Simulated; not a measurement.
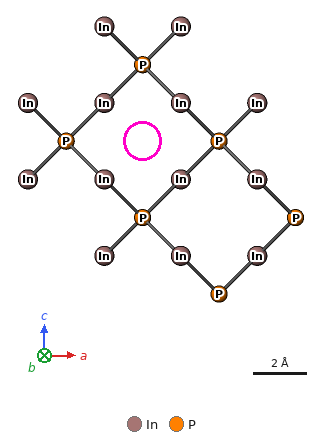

Perfect InP. Style: ball-and-stick. Shown: the atoms within 6.0 Å of one point, in a slice 4.2 Å thick across the line of sight, along the b axis.

Method: DFT, PBEsol, PAW, plane waves. Settings: plane-wave cutoff 420 eV; k-point mesh 1 × 1 × 1; mesh shifted by (0.25, 0.25, 0.25); no spin polarisation. Fermi-Dirac smearing of 0.01 eV. A uniform background neutralises the charged cell. The axes drawn are those of the host's conventional cell.

An extra beryllium atom is put between the host's atoms (an interstitial) at the ringed place, in charge state +2. The supercell has 128 sites, and the atoms are relaxed at the host's cell.

Question: Predict the relaxed surroundings of the defect.

Answer: The Be atom starts with 4 In at 2.54 to 2.55 Å, 6 P at 2.94 Å around its place and ends with 3 P at 2.21 to 2.24 Å. Of the host's atoms, an indium atom moves furthest from its site, by 0.22 Å. The Be atom itself moves 1.90 Å from where it was put.

The relaxed defect, seen from the same direction:

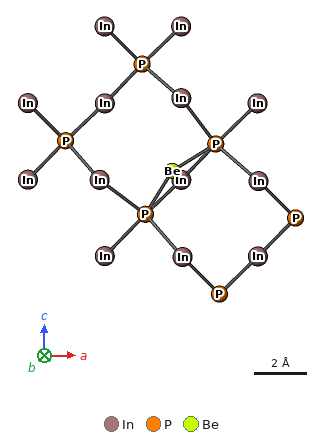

Limits of the set-up: the cell is charged, on a uniform background, and energies carry no finite-size correction.

The PBEsol relaxation behind this (129 atoms in its input) needed 67 s on one NVIDIA GB300 GPU, with 8 threads of Arm Neoverse V2. Launch command: `dft run in.yaml --threads 8 --pin off --max-ram 118750MiB --runs-dir r --events-out ev --progress --plain --backend cuda --devices 0,`. The machine was shared, and the program was a development build.
